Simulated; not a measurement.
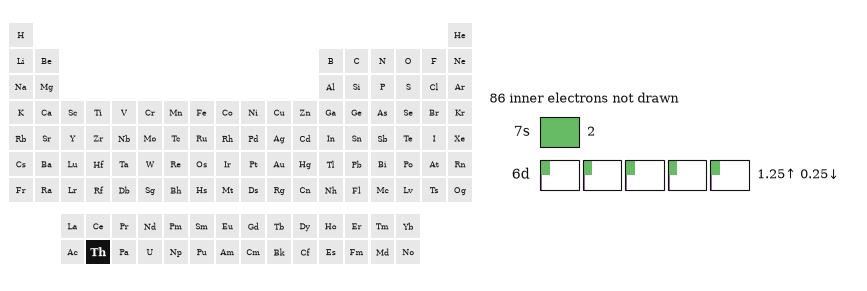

**Figure 1.** Left, the place of thorium in the periodic table; right, the outer shells as the input fills them: a box for each of the 2l + 1 orbitals, shaded by the share of the shell that is filled, up spin in the upper half and down spin in the lower, with the electron count at the right.

## Run report: Th (charge +0.5), atomic calculation

Th with charge +0.5 in the configuration [Rn] 6d1.5 7s2 (6d: 1.25 up, 0.25 down). Computed at this level: scalar-relativistic Kohn-Sham, PBE, spin-polarised, spherical densities, point nucleus (the in-house radial solver).

## Summary

```tsv
quantity	value
outcome	converged
total energy	−26447.5337 hartree
kinetic energy	30866.1135 hartree
electron–nucleus energy	−66722.7976 hartree
Hartree energy	9862.4832 hartree
exchange–correlation energy	−453.332691 hartree
radius at density 0.001 e/bohr³	5.26 bohr
SCF iterations	14
hardware	1 thread of Arm Neoverse V2, 95 GiB of memory available, shared host
```

## Input
```
Z 90
configuration [Rn] 7s2 6d1.25 6d0.25
relativity scalar-relativistic
functional pbe,pbe
spin polarised
nucleus point
c 137.035999084
```

Energies in input and log are in hartree, lengths in bohr.

The run was one of a batch that the task file lists, launched with:
```bash
python <driver script> task.json out
```

## The program's output
```
1s      1   1.0000       -4044.90287279
2s      1   1.0000        -750.15866015
2p      1   3.0000        -627.44270289
3s      1   1.0000        -188.11155830
3p      1   3.0000        -153.86698911
3d      1   5.0000        -123.24387425
4s      1   1.0000         -47.39576840
4p      1   3.0000         -36.20529170
4d      1   5.0000         -24.62930187
4f      1   7.0000         -12.23597448
5s      1   1.0000         -10.54069301
5p      1   3.0000          -7.13385886
5d      1   5.0000          -3.47095133
6s      1   1.0000          -1.81872686
6p      1   3.0000          -0.99019307
7s      1   1.0000          -0.26873394
6d      1   1.2500          -0.23439360
1s      2   1.0000       -4044.90292083
2s      2   1.0000        -750.15811575
2p      2   3.0000        -627.44225847
3s      2   1.0000        -188.11134573
3p      2   3.0000        -153.86675628
3d      2   5.0000        -123.24347643
4s      2   1.0000         -47.39531526
4p      2   3.0000         -36.20486994
4d      2   5.0000         -24.62879268
4f      2   7.0000         -12.23541546
5s      2   1.0000         -10.53902438
5p      2   3.0000          -7.13234156
5d      2   5.0000          -3.46960593
6s      2   1.0000          -1.81154702
6p      2   3.0000          -0.97676545
7s      2   1.0000          -0.25396372
6d      2   0.2500          -0.21588675
Etot -26447.533656486277
Ekin 30866.113461027468
Encl -66722.79758985809
Eh 9862.48316289036
Exc -453.3326905460122
err 1.667212359987976e-08
it 14
```

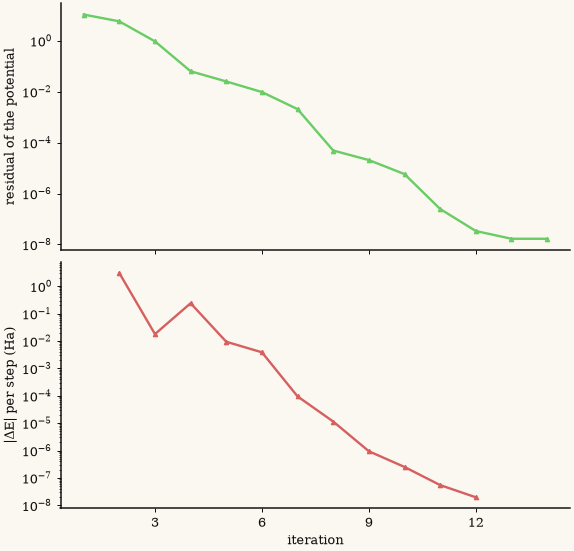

**Figure 2.** Convergence: residual of the potential and change of the energy from step to step (the smallest changes aren't drawn) against the iteration. The residual falls almost steadily, with no more than small rises or pauses. It goes from 11 to 1.7×10⁻⁸ in 14 steps.

## Orbitals

| orbital | occupation | energy (eV) | ⟨r⟩ (bohr) | outer maximum (bohr) |
| --- | --- | --- | --- | --- |
| 1s down | 1 | −110067.4 | 0.01408 | 0.00844 |
| 1s up | 1 | −110067.4 | 0.01408 | 0.00844 |
| 2s up | 1 | −20412.9 | 0.05918 | 0.0499 |
| 2s down | 1 | −20412.8 | 0.05918 | 0.0499 |
| 2p up | 3 | −17073.6 | 0.05487 | 0.0424 |
| 2p down | 3 | −17073.6 | 0.05487 | 0.0424 |
| 3s up | 1 | −5118.8 | 0.1527 | 0.141 |
| 3s down | 1 | −5118.8 | 0.1527 | 0.141 |
| 3p up | 3 | −4186.9 | 0.1565 | 0.143 |
| 3p down | 3 | −4186.9 | 0.1565 | 0.143 |
| 3d up | 5 | −3353.6 | 0.1422 | 0.117 |
| 3d down | 5 | −3353.6 | 0.1422 | 0.117 |
| 4s up | 1 | −1289.7 | 0.3316 | 0.315 |
| 4s down | 1 | −1289.7 | 0.3316 | 0.315 |
| 4p up | 3 | −985.196 | 0.3565 | 0.336 |
| 4p down | 3 | −985.185 | 0.3565 | 0.336 |
| 4d up | 5 | −670.197 | 0.3707 | 0.339 |
| 4d down | 5 | −670.184 | 0.3707 | 0.339 |
| 4f up | 7 | −332.958 | 0.3702 | 0.296 |
| 4f down | 7 | −332.943 | 0.3702 | 0.296 |
| 5s up | 1 | −286.827 | 0.6972 | 0.660 |
| 5s down | 1 | −286.781 | 0.6972 | 0.660 |
| 5p up | 3 | −194.122 | 0.7848 | 0.733 |
| 5p down | 3 | −194.081 | 0.7848 | 0.733 |
| 5d up | 5 | −94.449 | 0.9287 | 0.834 |
| 5d down | 5 | −94.413 | 0.9286 | 0.834 |
| 6s up | 1 | −49.490 | 1.535 | 1.41 |
| 6s down | 1 | −49.295 | 1.530 | 1.41 |
| 6p up | 3 | −26.945 | 1.874 | 1.68 |
| 6p down | 3 | −26.579 | 1.867 | 1.67 |
| 7s up | 1 | −7.313 | 3.847 | 3.42 |
| 7s down | 1 | −6.911 | 3.903 | 3.45 |
| 6d up | 1.25 | −6.378 | 2.964 | 2.39 |
| 6d down | 0.25 | −5.875 | 2.998 | 2.38 |

## Slater integrals of the outer shells (hartree)

```tsv
integral	value
F0(6d,6d)	0.3053
F2(6d,6d)	0.1602
F4(6d,6d)	0.1061
F0(6d,7s)	0.2590
G2(6d,7s)	0.0982
F0(6d,6p)	0.3613
F2(6d,6p)	0.1662
G1(6d,6p)	0.1748
G3(6d,6p)	0.1097
F0(7s,7s)	0.2341
F0(7s,6p)	0.2852
G1(7s,6p)	0.0286
F0(6p,6p)	0.4801
F2(6p,6p)	0.2628
```

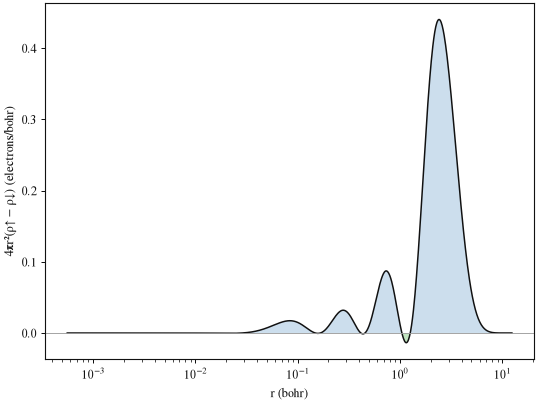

**Figure 3.** The radial spin density. The curve integrates to 1 unpaired electron, held by 6d (+1). Its largest value, 0.440 electrons/bohr, lies near r = 2.4 bohr. Regions of the opposite sign hold 0.0020 electrons in all, from the polarisation of filled shells.

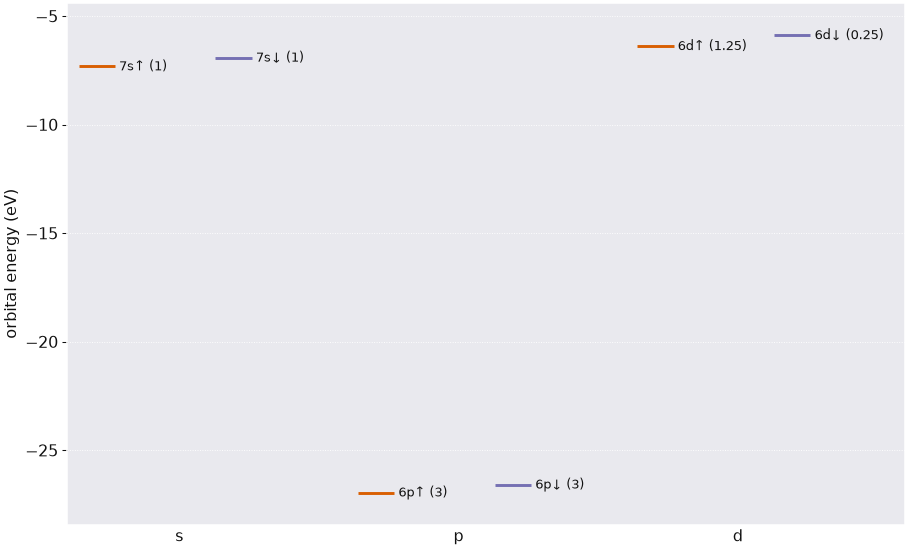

**Figure 4.** The outer levels are drawn by angular momentum (occupations in brackets, up spins at the left of each column and down spins at the right). The highest occupied level is 6d down at −5.87 eV. From the top down the occupied levels run 6d down (−5.87 eV), 6d up (−6.38 eV), 7s down (−6.91 eV), 7s up (−7.31 eV), 6p down (−26.6 eV), 6p up (−26.9 eV). The largest exchange splitting (down less up) among the shells drawn in both spins is that of 6d, 0.504 eV.

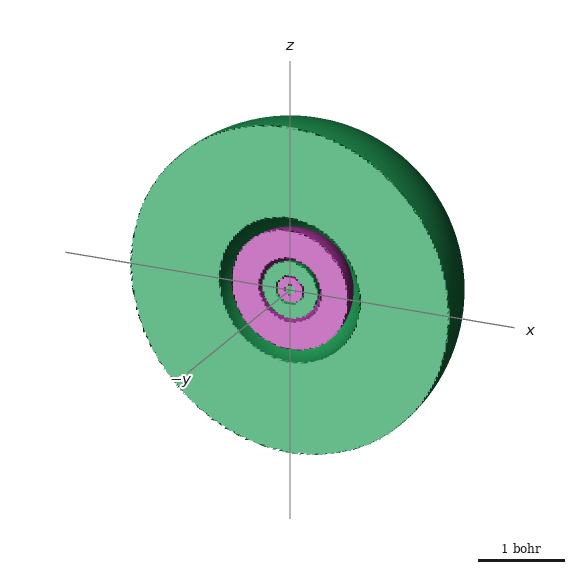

**Figure 5.** The 6s orbital of down spin. The radial function comes from the spherical calculation and is multiplied by a real spherical harmonic; the overall sign is chosen so that the largest lobe of P(r) is positive; at the scalar-relativistic level it is the large component. The surface of constant |ψ| that holds about 85 % of the electron is drawn, green where ψ is positive and pink where it is negative, with the half in front of the xz plane cut away and the cut face painted. It has no angular node and 5 radial nodes, at r = 0.0160, 0.0654, 0.168, 0.372 and 0.814 bohr. The outermost maximum of P² lies at 1.41 bohr, ⟨r⟩ = 1.53 bohr, 90 % of the charge lies within 2.17 bohr, and the eigenvalue is −49.3 eV, with 1 electron in the shell for this spin.

Timing: the run behind this took 0.34 s of wall time on one thread of Arm Neoverse V2. The machine was shared with other jobs.
